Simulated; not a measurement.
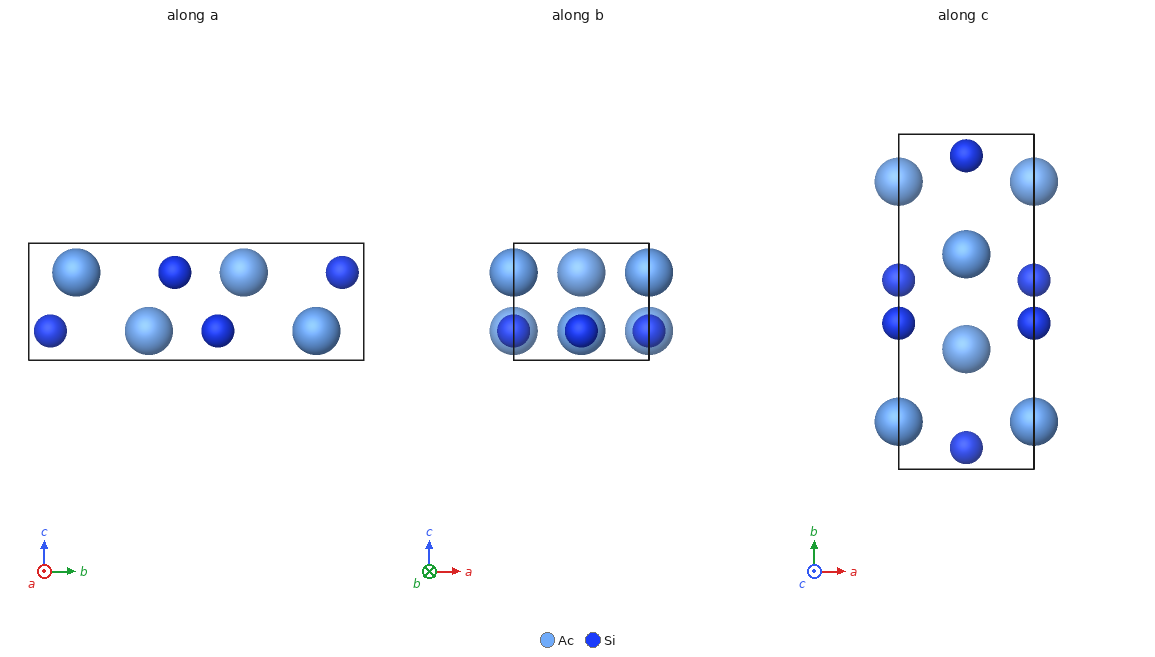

Crystal structure, spheres-only style, seen along the a axis, along the b axis and along the c axis. Atoms at the boundary of the conventional unit cell (the box) are drawn once for each face, edge or corner they touch.

Lattice parameters: a = 4.747 Å, b = 11.750 Å, c = 4.105 Å, α = 90.00°, β = 90.00°, γ = 90.00°.

Question: Write the structure as a table of Wyckoff sites, with free fractional coordinates to two decimals.

Answer: Space group Cmcm (No. 63).
| atom | site | x | y | z |
| --- | --- | --- | --- | --- |
| Ac | 4c | 0.00 | 0.14 | 0.75 |
| Si | 4c | 0.00 | 0.44 | 0.75 |

Provenance: a structure type filled with these elements by a generator (whether the compound takes this form wasn't checked). It was relaxed at fixed volume with the program, DFT PBE, scalar-relativistic, plane waves, PAW.

A run of the PBE fixed-volume relaxation behind this (4 atoms in its input) took 38 s on 2 threads of Arm Neoverse V1, with a peak memory of 0.95 GiB. The host was shared with other jobs. The program was a development build.
